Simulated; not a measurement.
Consider Te2Os (1T sheet).

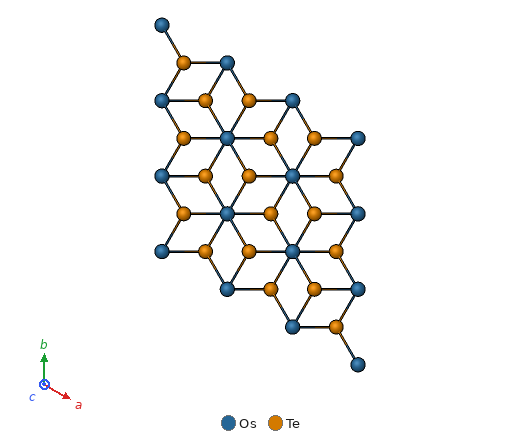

The structure (osmium blue, tellurium orange). 3×3×1 cells are drawn. Some periodic images of atoms are drawn too.

The cell holds 3 atoms: 1 Os and 2 Te. Its edges and angles: a = 3.863 Å, b = 3.863 Å, c = 30.489 Å, α = 90.0°, β = 90.0°, γ = 120.0°. Vacuum lies along c.

```xyz
3
Lattice="0.0000 2.7315 2.7315 2.7315 -2.7315 0.0000 17.6026 17.6026 -17.6026" Properties=species:S:1:pos:R:3
Os    5.5842    5.5842   -5.5842
Te    8.2655    5.5340   -5.5340
Te    5.6345    5.6345   -2.9030
```

The structure was relaxed with PBE. The structure was generated from a model, not taken from a measurement. The runs that relaxed it are not among those shown. The program's search for lower electronic states was switched off, so nothing shows that the state found is the lowest. Spin-orbit coupling is left out unless a run names it. PAW set soft_2, made with PBE.

A constrained-RPA run (non-magnetic PBE; Os d + anion p, bands v8 to c3, 6×6×1 mesh, medium accuracy) builds 11 functions on bands 9.6 eV wide, with 16.0 electrons in the window. The bare on-site interaction is 13.3 eV and the bare J 0.50 eV.

**Question.** What U and J survive the screening?

On the Os d shell, U = 5.49 eV (41 % of the bare value), U′ = 4.71 eV, J = 0.37 eV.

The parent state is non-magnetic and the interaction static (zero frequency); U depends on the window and the orbitals, so it belongs to this model alone. Spin-orbit coupling, which is strong for atoms this heavy, is left out. A window that holds the anion p bands defines a model with explicit ligands; its U belongs to that model and is not the U of DFT+U.

Cost of the run (SCF and constrained RPA, PBE, Te2Os, 3 atoms, k-mesh 6×6×1, cutoff 420 eV, screening k-mesh 6×6×1): 7.8 min of wall time on 8 threads of Arm Neoverse V2, shared host.

[Paths, hosts, dates, memory and timing lines, banners, echoed tables and standing remarks are left out of the program output.]

[Logs are printed without paths, hosts, clocks, repeated set-up lines and the standing remarks that a program may print on its own settings, such as how far it seeks lower states.]

[Runs of the session that timed out or met a known fault of the program may be left out.]

[Hosts, paths, dates, database ids (printed as entryN), source tags and the programs' standing remarks are cut or masked in the printed files.]
